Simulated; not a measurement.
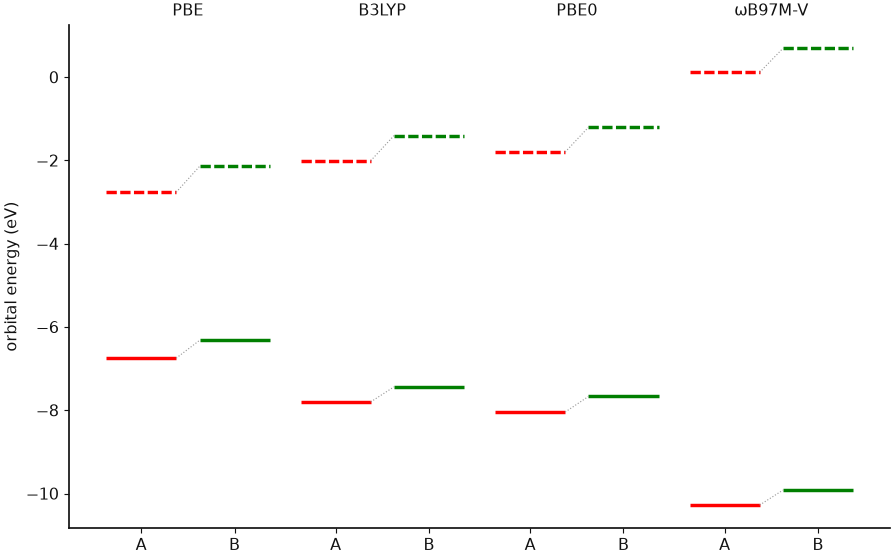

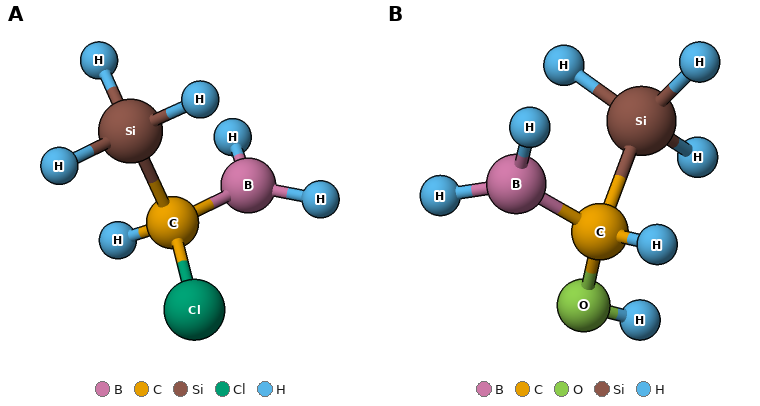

One change: A, CH₆BClSi (SMILES B[C@H]([SiH3])Cl), becomes B, CH₇BOSi (SMILES B[C@@H](O)[SiH3]). Cl on C is replaced by OH. HOMO (solid) and LUMO (dashed) computed in def2-TZVPP at PBE0-D4/def2-TZVP geometries, both minima by their frequencies, gas phase. Empty levels above zero depend strongly on the basis.

### What does the change do to HOMO and LUMO?

PBE: the HOMO rises by 0.43 eV, the LUMO rises by 0.62 eV, and the separation goes from 3.98 to 4.18 eV. B3LYP: the HOMO rises by 0.36 eV, the LUMO rises by 0.61 eV, and the separation goes from 5.79 to 6.04 eV. PBE0: the HOMO rises by 0.38 eV, the LUMO rises by 0.60 eV, and the separation goes from 6.24 to 6.47 eV. ωB97M-V: the HOMO rises by 0.36 eV, the LUMO rises by 0.58 eV, and the separation goes from 10.39 to 10.61 eV.

### Do the functionals agree on the effect?

They agree on the direction for both levels; the HOMO shift lies between 0.36 and 0.43 eV and the LUMO shift between 0.58 and 0.62 eV, while the separations themselves differ by up to 6.4 eV between functionals.
